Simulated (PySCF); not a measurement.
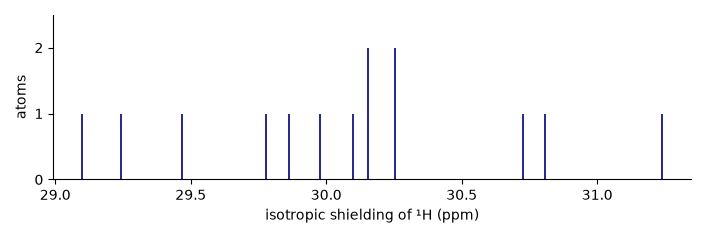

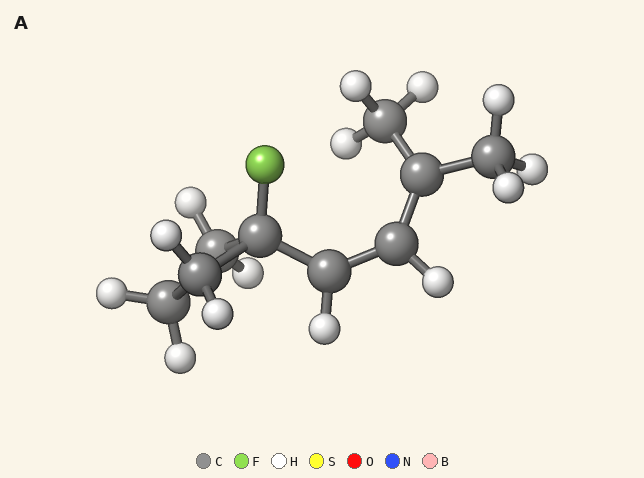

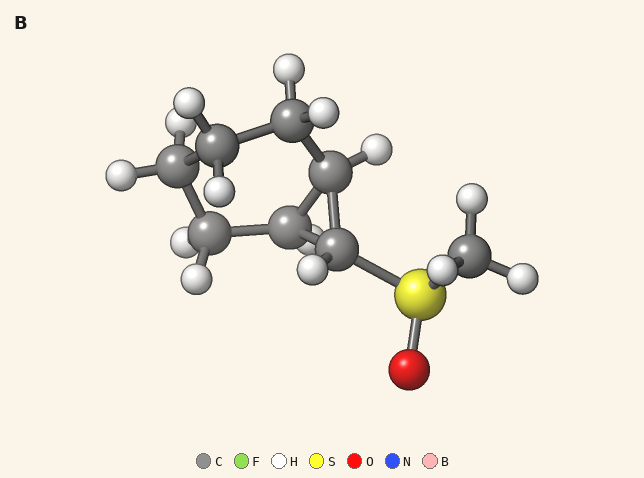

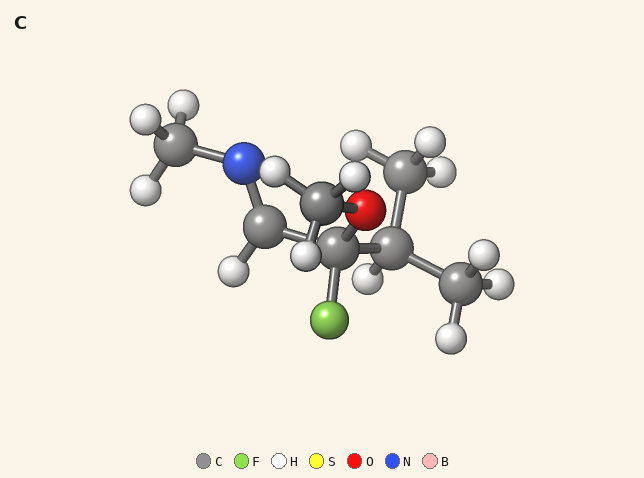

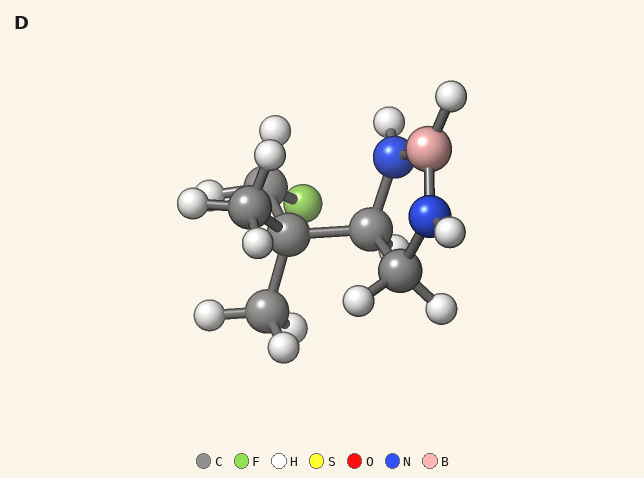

The sticks are computed shieldings of one of the molecules, for one fixed geometry (GFN2-xTB) with near-equal lines merged to their mean. Low shielding means a high chemical shift. Method: GIAO PBE0/pcSseg-1 NMR shielding, non-relativistic, gas phase (PySCF 2.14.0).

Which molecule gives this pattern?

B, `C[S@@](=O)[C@H]1[C@@H]2CCCC[C@@H]21`. Its 14 H atoms give lines at 29.10, 29.24, 29.47, 29.78, 29.86, 29.98, 30.10, 30.15 (2 atoms), 30.25 (2 atoms), 30.72, 30.81, 31.24 ppm.

The geometry is semi-empirical. Around B such bond lengths and angles can be off by a tenth of an ångström or more and by several degrees, and values that hang on the shape move with them.

Run times: 4 timed runs behind this (PBE0/pcSseg-1 NMR shielding; inputs of 24 atoms) took 54 to 64 s of wall time each, on one thread (processor not recorded).
